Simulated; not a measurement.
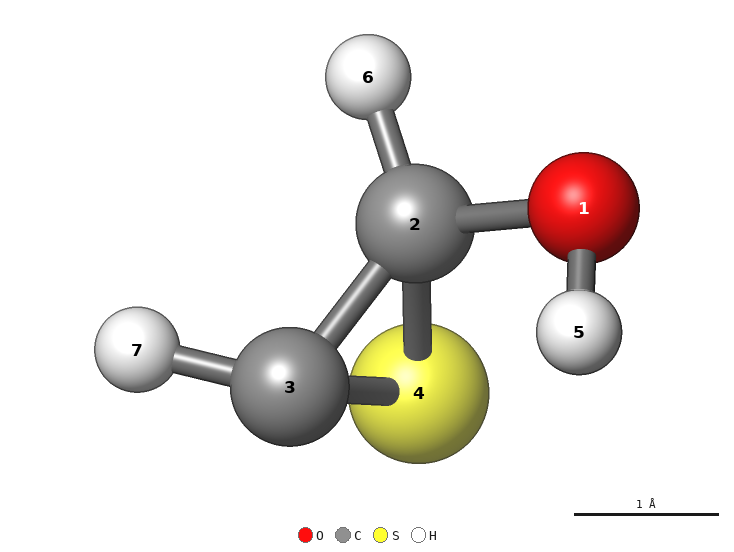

The atoms are numbered. Charge −1, singlet. The geometry was computed by an optimisation with PBE-D4/def2-SVPD. No frequency run is at hand to confirm it as a minimum.

Give these bond angles: C2–O1–H5, O1–C2–C3, O1–C2–S4, O1–C2–H6, C3–C2–S4, C3–C2–H6, S4–C2–H6, C2–C3–S4, C2–C3–H7, S4–C3–H7, C2–S4–C3.

```tsv
angle	degrees
C2–O1–H5	100.1
O1–C2–C3	117.1
O1–C2–S4	117.9
O1–C2–H6	108.7
C3–C2–S4	70.3
C3–C2–H6	125.9
S4–C2–H6	112.0
C2–C3–S4	65.2
C2–C3–H7	110.6
S4–C3–H7	105.1
C2–S4–C3	44.5
```

Cost: the calculation behind this (7 atoms in its input) needed 16 s of wall time on 2 threads of Arm Neoverse V2. The host was shared with other jobs. The program was a development build.
